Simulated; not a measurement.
## Wannier-function calculation, with input and output: BiB$_{2}$P

- system: BiB$_{2}$P (R3m, 4 atoms in the cell)
- method: DFT, PBE, plane waves, PAW, no spin polarisation

The structure was built on a prototype by a generator; it need not be a known phase. The geometry comes from this level: r2SCAN. Figures and captions count atoms from 1; the log counts them from 0 in places.

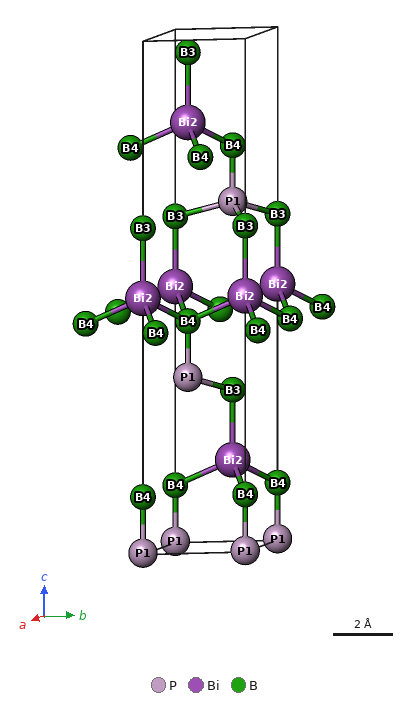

Fig. 1: The structure (ball-and-stick view of the cell 3 times as large as that of the calculation, set on its symmetry axes, seen slightly off an axis; bonded neighbours outside the cell are drawn too; atoms are numbered from 1 in the order of the input). An atom can appear more than once, as a periodic image. Near neighbours in the periodic cell (some may lie outside the picture): P has 4 B at 1.92 to 2.13 Å; Bi has 4 B at 2.25 to 2.39 Å; B has 1 Bi at 2.39 Å and 3 P at 2.13 Å; B has 3 Bi at 2.25 Å and 1 P at 1.92 Å.

The input:
```yaml
crystal:
  lattice:
    - [1.7723194775, 1.0232491274, 5.8445653395]
    - [-1.7723194775, 1.0232491274, 5.8445653395]
    - [0.0, -2.0464982548, 5.8445653395]
  atoms:
    - { symbol: P, position: [0.0028378052, 0.0028378052, 0.0028378052] }
    - { symbol: Bi, position: [0.4992327401, 0.4992327401, 0.4992327401] }
    - { symbol: B, position: [0.6358179633, 0.6358179633, 0.6358179633] }
    - { symbol: B, position: [0.1121114913, 0.1121114913, 0.1121114913] }
kpoints:
  mp_grid: { grid: [6, 6, 6] }
  band_path:
    path:
      - [[0.0, 0.0, 0.0], [-0.5, -0.5, -0.5], [-0.5, -0.1871013104023, -0.8128986895977]]
      - [[-0.1871013104023, 0.1871013104023, -0.5], [-1.864635660017e-17, 8.737213278194e-17, -0.5], [0.0, 0.0, 0.0], [-6.610628900748e-17, 0.3435506552012, -0.3435506552012]]
      - [[-0.3435506552012, 1.040652726425e-16, -0.6564493447988], [-0.5, 1.040652726425e-16, -0.5], [0.0, 0.0, 0.0]]
    npoints: 10
hamiltonian:
  xc: pbe
scf:
  occupations: { method: fermi_dirac, width: 0.02 }
  n_extra_bands: 6
output:
  forces: false
  stress: false
  eigenvalues: true
  wannier:
    kmesh: [3, 3, 3]
    projections: [{ species: P, l: s, shell: 3 }, { species: P, l: p, shell: 3 }]
    minimise: true
    write_hr: true
    conv_tol: 1.0e-08
    max_iter: 1000
```

File wannier.win:
```
! dft wannier90 interface
! projections by site (counted from 0) and shell: 0 3S, 0 3P
! states of the run's bands (counted from 1): combinations of 6-12
! their least projectability: 0.6922
num_bands = 4
num_wann  = 4
num_iter  = 2000
conv_tol = 1e-8
conv_window = 5
guiding_centres = true
write_hr = true

begin unit_cell_cart
Ang
       1.7723194774786595        1.023249127412321             5.8445653395
      -1.7723194774786595        1.023249127412321             5.8445653395
                      0.0       -2.046498254824642             5.8445653395
end unit_cell_cart

begin atoms_frac
P               0.0028378052             0.0028378052             0.0028378052
Bi              0.4992327401             0.4992327401             0.4992327401
B               0.6358179633             0.6358179633             0.6358179633
B               0.1121114913             0.1121114913             0.1121114913
end atoms_frac

mp_grid = 3 3 3
```

Launched with:
```bash
dft run input.yaml --threads 4 --pin off --max-ram 3686MiB --backend cpu --events-out ev --progress --plain --runs-dir out
```

Log:
```
basis.fft_grid_basis auto: the FFT boxes are laid along the combinations [[1, 0, -1], [0, 1, -1], [0, 0, 1]] of the cell's own vectors, 3.545, 3.545 and 6.193 Å long. The dense box has 24×24×45 points. Along the cell's own vectors, as sized, it would have 45×45×45, 3.52 times as many. Of the 6 symmetry operations that the crystal satisfies within crystal.symmetry.tolerance (time reversal apart; of a slab, those that keep its plane) the dense box along the cell's own vectors carries 6, and the one as laid loses 4 of those. basis.fft_grid_basis: typed keeps the cell's own vectors: state it where this run's energies or levels are differenced outside the engine with another run's, or held beside a run that keeps those vectors.
scf.n_extra_bands = 6 over 13 filled bands (N_el = 26.0): the run solves 19 bands
Engine: dft, aarch64-unknown-linux-gnu
Pseudopotentials: kind: paw
Pseudopotential: P, paw, valence charge 5, recommended cutoff 420 eV (normal), P.paw
Pseudopotential: Bi, paw, valence charge 15, recommended cutoff 420 eV (normal), Bi.paw
Pseudopotential: B, paw, valence charge 3, recommended cutoff 420 eV (normal), B.paw
Functional definition: PBE
  parameter kappa = 0.804
  parameter beta = 0.06672455060314922
  exchange = pbe_x(kappa = kappa, mu = beta*pi^2/3)
  correlation = pbe_c(beta = beta)
Crystal: 4 atoms, lattice volume = 63.596 Å³
Basis set: ecut = 420 eV, 1231 PW (Γ), FFT grids on a1−a3, a2−a3, a3
Bands: 19, of which v1, the nominal top of the filled ones, is band 13 counted from 1 (12 counted from 0)
Symmetry: 6 space group operations
Space group: R3m (ITA 160), of the structure as read, at distance tolerance 4.0e-5 Å
k-points: 32 of 216 (time reversal used)
Non-local potential: P, projectors of the file, l = 0: 2, l = 1: 2, l = 2: 2
Non-local potential: Bi, projectors of the file, l = 0: 2, l = 1: 2, l = 2: 2, l = 3: 2
Non-local potential: B, projectors of the file, l = 0: 2, l = 1: 2, l = 2: 1
PAW form: soft (Blöchl's): semilocal exchange-correlation on the pseudo side does not see the compensation charge
PAW one-centre angular grid: P, 110 points (default); XC on 64 Gauss nodes
PAW one-centre angular grid: Bi, 590 points (default); XC on 64 Gauss nodes
PAW one-centre angular grid: B, 110 points (default); XC on 64 Gauss nodes
Initial density: superposition of atomic densities (neutral atoms: chi_scale 0, normalization atom), corrected by the library's trained network
Initial wavefunctions: pseudopotential atomic-orbital guess
Functional: x = pbe(κ = 0.804, μ = 0.2195149727645171), c = pbe(β = 0.06672455060314922)
SCF iter   1: F=—  HF=-13462.307770 eV  |F-HF|=—  |Δ(HF+E_count)|=         —  Δρ=3.97e-3  dr2=3.54e-2  ethr=1.77e-3  ⟨swp⟩=7.0  Hψ=3728  notcnv=0
preconditioner: auto → none  [insulator: Δε(μ)=0.127 eV  Ē_g=16.729 eV  σ=0.020 eV  W_gap=0.92  n_scr=16 (ndim 8)  ℏωp=23.7 eV  f_vac=0.000  D(μ)=0.09/eV (n_scr^D=0)  ε∞_Penn≈3.0]
SCF iter   2: F=—  HF=-13462.298557 eV  |F-HF|=—  |Δ(HF+E_count)|=   9.21e-3  Δρ=1.49e-3  dr2=1.68e-3  ethr=1.36e-4  ⟨swp⟩=2.9  Hψ=1159  notcnv=0  defer=40
SCF iter   3: F=—  HF=-13462.298322 eV  |F-HF|=—  |Δ(HF+E_count)|=   2.35e-4  Δρ=5.29e-4  dr2=2.31e-4  ethr=6.46e-6  ⟨swp⟩=2.2  Hψ=1122  notcnv=0  defer=40
SCF iter   4: F=—  HF=-13462.298331 eV  |F-HF|=—  |Δ(HF+E_count)|=   9.51e-6  Δρ=2.51e-4  dr2=5.43e-5  ethr=8.89e-7  ⟨swp⟩=2.0  Hψ=959  notcnv=0  defer=40
SCF iter   5: F=—  HF=-13462.298335 eV  |F-HF|=—  |Δ(HF+E_count)|=   4.12e-6  Δρ=9.44e-5  dr2=2.70e-6  ethr=2.09e-7  ⟨swp⟩=2.3  Hψ=851  notcnv=0  defer=40
SCF iter   6: F=—  HF=-13462.298338 eV  |F-HF|=—  |Δ(HF+E_count)|=   2.89e-6  Δρ=2.10e-5  dr2=1.37e-7  ethr=1.04e-8  ⟨swp⟩=2.1  Hψ=846  notcnv=0  defer=40
SCF iter   7: F=-13462.298339 eV  HF=-13462.298339 eV  |F-HF|=6.24e-9  |Δ(HF+E_count)|=   2.34e-7  Δρ=2.77e-6  dr2=2.86e-9  ethr=3.85e-10  ⟨swp⟩=8.0  Hψ=2132  notcnv=0
SCF 1 converged in 7 iterations: F = -13462.298339 eV  dr2 = 2.86e-9
  greatest PAW one-centre occupation: 0.987 electrons in one spin orbital (limit 2), on the Bi atom at site 1 (counted from 0), in its partial waves of l = 2
NSCF: frozen V_eff on 73 k-points
NSCF: frozen V_eff on 9 k-points
the Wannier pass solved 9 of the 27 points of its mesh, and has the states at the others by symmetry: states obtained by the crystal's operations at points that were solved too leave a residual of 4.48e-13 eV (read by the count's bands and the next), within 1.67e-5 eV
SCF converged after 7 iterations
Free energy (F): -13462.298339 eV
Harris-Foulkes:  -13462.298339 eV  (|F-HF|=6.24e-9)
Internal energy: -13462.297720 eV  (E = F + TS)
E sigma→0 (E₀):  -13462.298029 eV
Entropy (-TS):   -0.000619 eV (-0.155 meV/atom)
Fermi energy:    10.995172 eV
--- Per-component energies (eV) ---
  E_band       = -58.704751
  E_kinetic    = 468.618529
  E_local      = -1759.590814  (includes V_loc(G=0)·N_el)
  E_nonlocal   = 616.159801
  E_hartree    = 598.039658
  E_xc         = -274.953271
  E_vxc        = -279.066746  (∫ρ·V_xc dr)
  E_paw        = -11391.552331  (= ΣΔE_a)
  E_vpaw       = -300.904739  (= ΣTr[D̂ρ^β])
  E_aug_tail   = -0.000444  (compensation charges beyond the density's cutoff)
  E_ewald      = -1719.018847
  E_smearing   = -0.000619  (= −TS)
  E_closure    = -0.000000  (closes the sum)
  Σ components = -13462.298339   (vs F -13462.298339, Δ=0.00e0)
--- Band table (eV; the first three rows and the last of 32) ---
  k-point 0: bands = ["-12.4223", "-12.4180", "-12.4180", "-12.2856", "-12.2856", "-4.4333", "-1.7939", "1.9023", "7.9548", "7.9548", "9.8004", "10.9929", "10.9929", "11.6568", "12.9292", "13.0965", "13.0965", "14.1241", "15.3304"]
  k-point 1: bands = ["-12.4373", "-12.3886", "-12.3864", "-12.3012", "-12.2837", "-4.0375", "-1.5264", "2.2397", "6.1631", "7.4847", "8.6069", "9.2608", "10.0441", "12.1988", "13.3376", "13.5530", "14.1953", "14.5227", "15.8048"]
  k-point 2: bands = ["-12.4674", "-12.3542", "-12.3461", "-12.3087", "-12.2561", "-2.9076", "-0.9345", "2.6697", "4.4189", "5.4511", "6.8045", "7.6305", "8.8247", "11.7479", "13.4571", "14.2542", "15.7323", "15.9688", "16.6383"]
  k-point 31: bands = ["-12.4211", "-12.4180", "-12.4180", "-12.2855", "-12.2855", "-3.7417", "-3.2393", "4.7673", "6.0684", "8.0969", "8.0969", "10.3523", "10.3523", "11.4836", "13.7673", "13.7673", "13.8180", "14.9378", "15.8397"]
Wannier search: line search 1 of at most 1000: gauge-dependent spread (as the search counts it) 2.2259366 Å², largest recent change 6.1e-1 Å² and fall left 6.0e-2 Å² against conv_tol 1.0e-8 Å², 0 stops escaped
```

File wannier.spreads.toml:
```
omega_i_ang2 = 7.737094813048351
omega_d_ang2 = 0.020207668966319543
omega_od_ang2 = 0.6949544007558071
omega_total_ang2 = 8.452256882770477
least_projectability = 0.6921683498248415
b_vectors_match_mmn = true
n_iter = 23
converged = true
rejected_fitted_steps = 1

[[wannier]]
r = [-0.7555232332910412, 0.4362015420298587, -0.17628513064277337]
spread = 2.095873858808628

[[wannier]]
r = [-0.00000000004364468047834391, -0.8724030841824918, -0.17628513076776592]
spread = 2.0958738590320394

[[wannier]]
r = [0.7555232331985924, 0.43620154208453943, -0.1762851309335451]
spread = 2.0958738590597084

[[wannier]]
r = [0.00000000018292843377498265, -0.00000000007409040446821876, 1.021452038387804]
spread = 2.16463530587011

[[curvature_check]]
after_line_search = 13
omega_tilde_before_ang2 = 1.3950386621018194
krylov_steps = 18
lowest_ritz_value_ang2 = -2.687222833166667
residual_ang2 = 3.374255832029202e-14
settled = true
first_negative_step = 3
curvature_along_ang2 = -2.6872228331666634
angle_rad = 0.7851575282134364
omega_tilde_after_ang2 = 0.7565346480495881
outcome = "escaped"

[[curvature_check]]
after_line_search = 23
omega_tilde_before_ang2 = 0.7151620697221266
krylov_steps = 20
lowest_ritz_value_ang2 = 2.3918037886529455
residual_ang2 = 9.421191677685409e-9
settled = true
outcome = "no-negative-curvature"
```

Summary:

| quantity | value |
| --- | --- |
| outcome | converged |
| space group (tolerance 0.01 Å) | R3m (160) |
| electrons treated | 26 |
| free energy | −13462.2983 eV |
| total spread of the Wannier functions | 8.452 Å² |
| Fermi energy | 10.995 eV |
| band gap | 0.02 eV |
| hardware | 4 threads of Arm Neoverse V2, 24 GiB of memory available, shared host |
| wall time | 2.3 s (CPU time 8.5 s) |
| peak memory | 0.37 GiB |

Remarks:

Settings chosen away from the usual ones: mesh. Spin–orbit coupling is left out, which matters for Bi.
